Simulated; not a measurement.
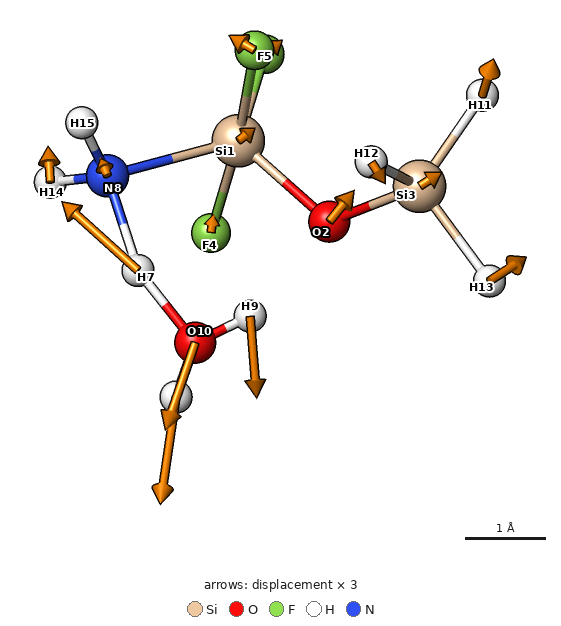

A relaxation of Si2NH8O2F3 (started from a transition state, displaced along its imaginary mode). The starting structure is drawn; orange arrows show the displacements, magnified 3 times. The two geometries are superimposed by the best rigid fit.

A ball-and-stick model, seen at a tilt.

Theory: RKS PBE0-D4/def2-TZVP. Set-up: force threshold 0.005 eV/Å; at most 200 steps.

Q: What did the optimiser do to the structure, and how much energy did it gain?

A: The energy falls by 53.6 kcal/mol in 15 accepted moves (16 points after the start). Largest force component: 16 eV/Å at the start, 0.0027 eV/Å at the end. The line search rejected the trial step at point 4 of the run, counted from 0. An H atom moves most after the best rigid fit: 0.52 Å. By element the largest moves are H 0.52 Å, O 0.40 Å, F 0.13 Å, Si 0.12 Å, N 0.09 Å. Near-neighbour distances that change, for instance: H–O 1.165 → 1.845 Å, H–N 1.312 → 1.037 Å, H–O 0.793 → 0.971 Å, N–Si 1.839 → 1.922 Å. Bonds break, among them: H–O (1.17 → 1.85 Å). Among the angles between lasting bonds that change: Si–N–H 94.2° → 104.0°, F–Si–F 175.0° → 166.3°, H–N–H 118.5° → 110.5°.

Cost: the PBE0-D4/def2-TZVP run behind this (16 atoms in its input) took 24 s on one NVIDIA H100 GPU, with 4 threads of AMD EPYC 7R13. The command was `dft run in.yaml --threads 4 --pin off --events-out ev --progress --plain --max-ram 46080MiB --backend cuda --devices 0, --max-vram 37GiB`. The host and GPU were shared with other jobs. The program was a development build.
